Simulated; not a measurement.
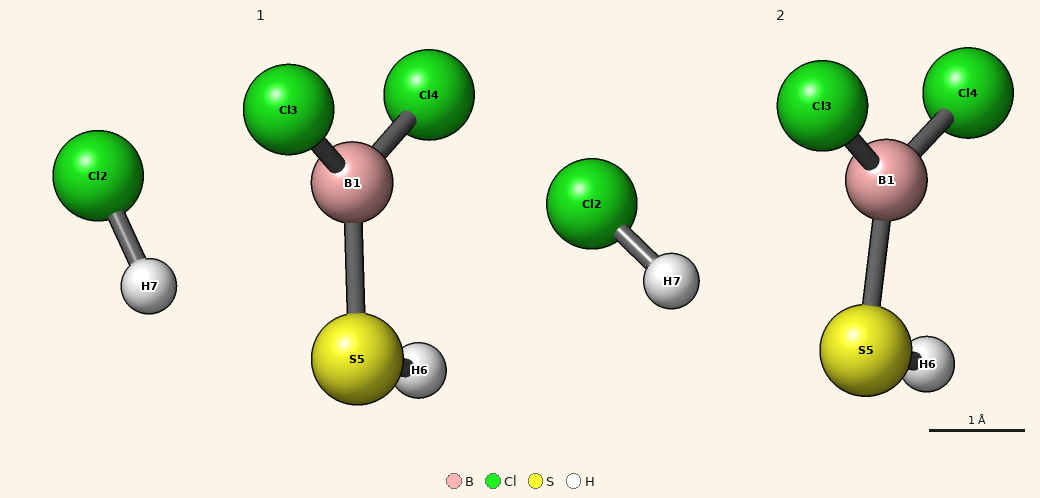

Two geometries of BH2SCl3, drawn at one scale. One is the start of a relaxation, the other its converged end. A ball-and-stick model, seen at a tilt.

Theory: RKS PBE-D4/def2-SVP. Settings: no spin polarisation; force threshold 0.03 eV/Å; at most 50 steps.

Which geometry has the lower energy?

Answer. Structure 2 is the relaxed one. The run was meant to prepare an end point of a later path (reaction) calculation, from a guessed geometry; whether the relaxed structure still is that end point isn't judged here. The energy falls by 9.82 kJ/mol in 9 geometry steps. The largest force component goes from 0.81 to 0.018 eV/Å. The largest move after the best rigid fit is that of Cl2, 0.45 Å. Largest moves by element: Cl 0.45 Å, B 0.18 Å, S 0.16 Å, H 0.15 Å. Near-neighbour distances that change, for instance: B1–S5 1.866 → 1.819 Å, Cl2–H7 1.338 → 1.309 Å.

Limits of the set-up: the start holds two separate molecules, 2.6 Å apart at their closest, whose relative position is a soft coordinate.

Run time: a run of the PBE-D4/def2-SVP relaxation behind this (7 atoms in its input) took 37 s on 2 threads of Intel Xeon Platinum 8259CL (Skylake/Cascade Lake), with a peak memory of 0.16 GiB. The host was shared, and the program was a development build.
